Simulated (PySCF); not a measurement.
NMR shielding calculation of C₂HBrCl₂

The run: NMR shielding calculation of C₂HBrCl₂. Method and program: GIAO KT2/pcSseg-1 NMR shielding, non-relativistic, gas phase (PySCF 2.14.0).

The geometry comes from this level: GFN2-xTB, MD frame at 6975 fs, 700 K. Figures and captions count atoms from 1; the log counts them from 0 in places.

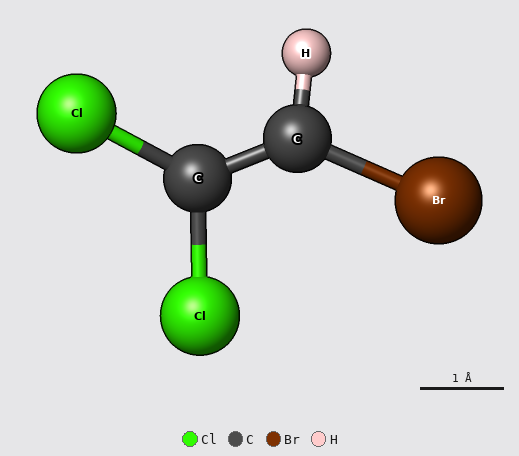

Fig. 1: The input geometry (ball-and-stick view, seen on its broad side). Bond lengths as drawn: Br–C 1.86 Å, C–C 1.31 Å, C–Cl 1.66 to 1.71 Å and C–H 1.06 Å.

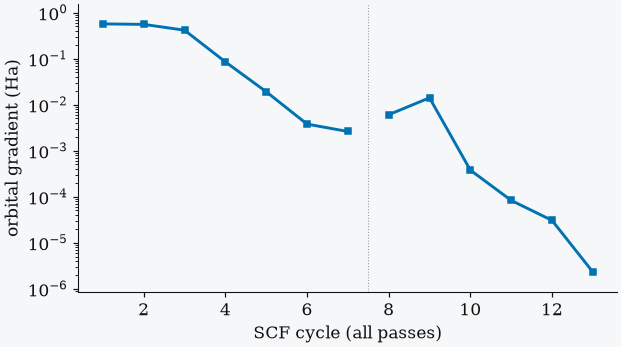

Fig. 2: Convergence of the self-consistent field: orbital gradient against the SCF cycle. The dotted line marks the change from a coarse to the final integration grid. The first 7 cycles use a coarse grid, the final grid takes over at cycle 8, and the field converges after 13 cycles in all.

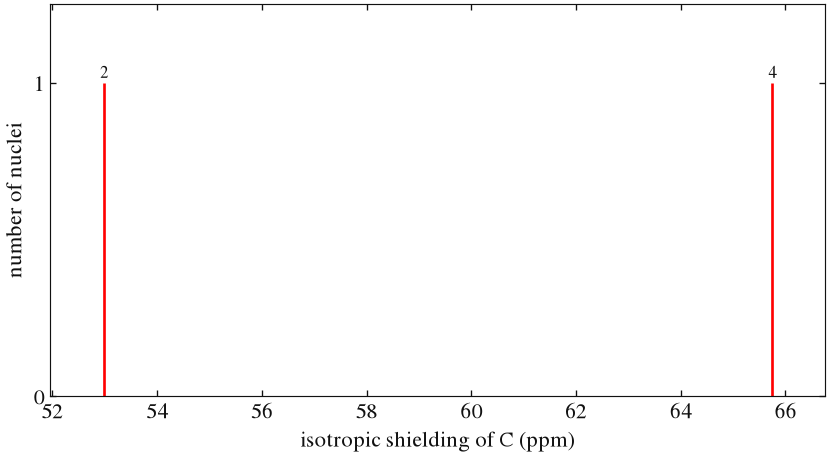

Fig. 3: Isotropic shieldings of the carbon nuclei in this fixed geometry, labelled by atom number; shielding grows to the right, so chemical shift grows to the left. The least shielded is C2 (53.0 ppm), the most shielded C4 (65.7 ppm).

The input and output of the run follow.

### The input
```
{"job": {"kind": "nmr", "xc": "KT2", "basis": "pcSseg-1", "pop": false}, "charge": 0, "multiplicity": 1}
Cl     3.585665    -0.058860     1.755679
C      5.109376    -0.515143     2.234495
Cl     6.117724    -1.344940     1.130399
C      5.528325     0.217850     3.240442
Br     4.699046     1.453733     4.356323
H      6.323702    -0.213724     3.796172
```

The first line tells a small driver script what to run in PySCF; the rest is the geometry in Å.

Run as:
```bash
OMP_NUM_THREADS=1 python <driver script> task.json out
```

### The program's output
```
coarse grid: 32800 points
cycle   1  E = -3588.9014784551  dE = -3.838e-01  |g| = 5.662e-01  |ddm| = 2.795e+00
cycle   2  E = -3588.8544732360  dE =  4.701e-02  |g| = 5.531e-01  |ddm| = 7.879e-01
cycle   3  E = -3588.8783891343  dE = -2.392e-02  |g| = 4.133e-01  |ddm| = 8.445e-01
cycle   4  E = -3588.9233571445  dE = -4.497e-02  |g| = 8.453e-02  |ddm| = 4.775e-01
cycle   5  E = -3588.9251688627  dE = -1.812e-03  |g| = 1.903e-02  |ddm| = 1.493e-01
cycle   6  E = -3588.9252813180  dE = -1.125e-04  |g| = 3.765e-03  |ddm| = 3.562e-02
cycle   7  E = -3588.9252831144  dE = -1.796e-06  |g| = 2.603e-03  |ddm| = 6.259e-03
final grid: 64360 points
cycle   8  E = -3588.9253166237  dE =  7.880e-06  |g| = 6.023e-03  |ddm| = 1.107e-02
cycle   9  E = -3588.9252737565  dE =  4.287e-05  |g| = 1.403e-02  |ddm| = 2.482e-02
cycle  10  E = -3588.9253263467  dE = -5.259e-05  |g| = 3.773e-04  |ddm| = 1.722e-02
cycle  11  E = -3588.9253263789  dE = -3.219e-08  |g| = 8.279e-05  |ddm| = 4.245e-04
cycle  12  E = -3588.9253263807  dE = -1.848e-09  |g| = 3.050e-05  |ddm| = 1.329e-04
cycle  13  E = -3588.9253263810  dE = -2.497e-10  |g| = 2.311e-06  |ddm| = 3.744e-05
converged SCF energy = -3588.9253263810

GIAO shielding tensors (ppm)
atom      isotropic    diamagn.    paramagn.     s11        s22        s33       span
  0 Cl     616.489    1155.209    -538.720    447.738    543.970    857.757    410.019
  1 C       52.980     259.848    -206.868    -36.616     77.909    117.647    154.262
  2 Cl     613.208    1145.757    -532.549    394.539    510.559    934.527    539.989
  3 C       65.738     233.299    -167.561     -9.354     80.392    126.175    135.529
  4 Br    1845.664    3130.468   -1284.804   1381.026   1653.509   2502.457   1121.431
  5 H       26.297      21.344       4.953     18.743     28.664     31.484     12.741
```

### Key numbers

| quantity | value |
| --- | --- |
| outcome | converged |
| total energy | −3588.925326 hartree |
| HOMO | −6.22 eV |
| LUMO | −2.40 eV |
| dipole moment | 0.72 D |
| isotropic shielding, Cl | 613.2 to 616.5 ppm |
| isotropic shielding, C | 53.0 to 65.7 ppm |
| isotropic shielding, Br | 1845.7 ppm |
| isotropic shielding, H | 26.3 ppm |
| hardware | 1 CPU thread, shared host |
| wall time | 13 s |
| peak memory | 0.6 GiB |

### Notes

Spin–orbit coupling is left out, which matters for the heavy atoms.

Hardware: one thread of AMD EPYC 7B13. The machine was shared with other jobs.
